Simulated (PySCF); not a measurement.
Input file:

```
{"job": {"kind": "uv", "xc": "B3LYP", "basis": "def2-SVPD", "dynamic": true, "nstates": 6, "ntriplets": 0}, "charge": 0, "multiplicity": 1}
F     -1.988399    -0.864127    -0.593827
C     -1.053431    -0.445393     0.296025
C     -0.133025     0.645121    -0.243008
C      1.186875    -0.065945     0.039735
F      1.988865    -0.189445    -1.048953
S      0.339548    -1.605978     0.552448
H     -1.570152    -0.212352     1.239870
H     -0.251586     1.643256     0.203633
H     -0.270043     0.716034    -1.331058
H      1.792488     0.357319     0.855642
```

Run with:

```sh
OMP_NUM_THREADS=1 python probes_run.py task.json out
```

Geometry: PBE0-D3(BJ)/def2-SVP.

The calculation used B3LYP/def2-SVPD, SCF density, gas phase in PySCF 2.14.0.

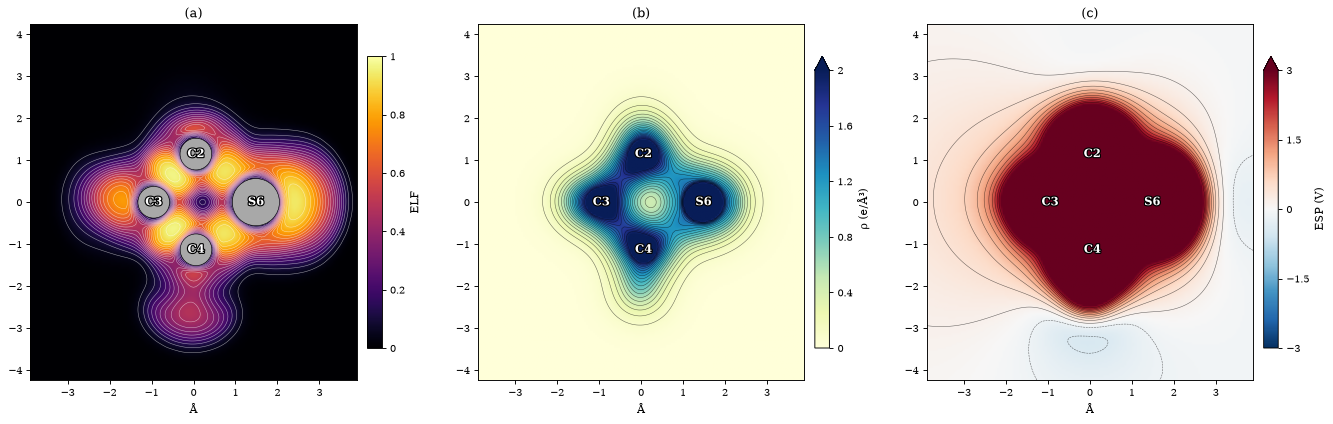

C3H4F2S. (a) ELF; (b) total electron density; (c) electrostatic potential on the plane of atoms C3, C2 and S6. Grey discs cover the atomic cores in the ELF map.

Q: What does the map show?

A: The section cuts through C and S sites. C–C (1.53 Å): ρ is about 1.7 e/Å³ halfway; the ELF peaks at about 0.95 between the atoms; a covalent bond. C–S (1.83 Å): ρ is about 1.2 e/Å³ halfway; the ELF peaks at about 0.90 between the atoms: a covalent bond. The ELF also peaks beside S6, away from the bonds: lone-pair regions. Outside the dense part of the molecule the potential is most negative (−0.5 V) near F5, which lies off the plane.

Cost: the TDDFT B3LYP/def2-SVPD run behind this (10 atoms in its input) took 39 s (wall time) on one thread of AMD EPYC, with a peak memory of 0.73 GiB. The host was shared with other jobs, which can slow a run.
